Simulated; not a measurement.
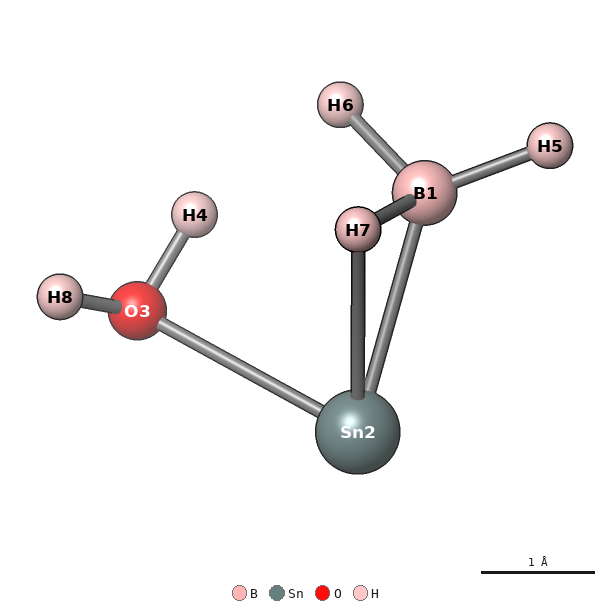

Orthographic view. Distant atoms are faded towards the background colour. The computed structure is the end point of a PBE-D4/def2-SVP optimisation. No frequency run is at hand to confirm it as a minimum.

Write a Z-matrix (Å, degrees) in the order of the atom numbers, with these reference atoms: 2 to 1; 3 to 2, 1; 4 to 3, 2, 1; 5 to 1, 2, 3; 6 to 1, 5, 2; 7 to 1, 5, 6; 8 to 3, 4, 6.

```
B  
Sn   1   2.215
O    2   2.414   1    78.0
H    3   0.998   2    88.6   1     7.3
H    1   1.220   2   125.6   3  -171.6
H    1   1.244   5   115.6   2  -160.9
H    1   1.319   5   109.1   6  -121.2
H    3   0.978   4   105.3   6   104.0
```

Time and hardware: the calculation behind this (8 atoms in its input) took 77 s of wall time on 2 threads of Arm Neoverse V1. The host was shared, and the program was a development build.
